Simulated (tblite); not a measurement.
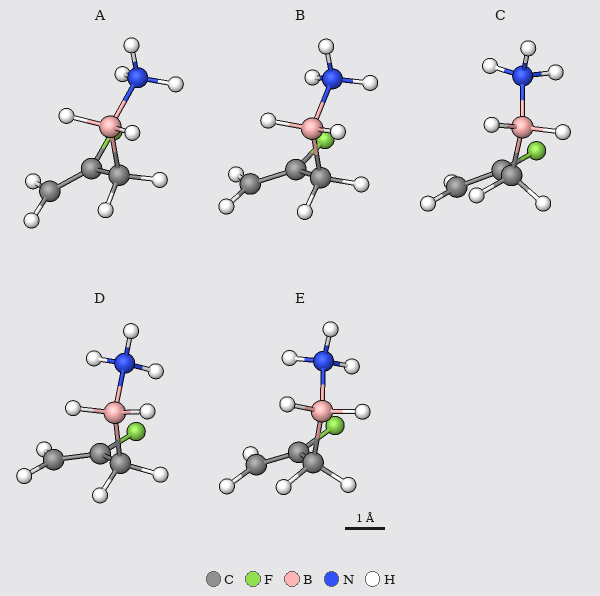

5 geometries from one relaxation of C3H9BFN, in shuffled order. A ball-and-stick model, seen from a free direction.

All numbers below come from GFN2-xTB geometry optimisation, gas phase in tblite. 

Q: Put them in the order of the run, from the start to the converged end.

A: C, E, D, B, A. They are steps 0, 35, 65, 84, 130, at +95.5 kJ/mol, +10.8 kJ/mol, +5.38 kJ/mol, +1.71 kJ/mol relative to the last. After 130 geometry steps the energy has fallen by 95.5 kJ/mol. The largest move after the best rigid fit is that of an H atom, 0.98 Å. By element the largest moves are H 0.98 Å, F 0.81 Å, N 0.40 Å, B 0.33 Å, C 0.29 Å. Among the contacts that change: B–N 1.502 → 1.641 Å, B–C 1.544 → 1.648 Å, C–H 1.142 → 1.088 Å, C–F 1.330 → 1.383 Å. Bond angles that change, for instance: C–B–N 118.8° → 105.3°, C–C–C 118.2° → 130.1°, F–C–C 122.5° → 112.6°. Groups turn about B–C by about 65°. Cost: 1.1 s on 1 thread of Arm Neoverse N1, on a shared host.
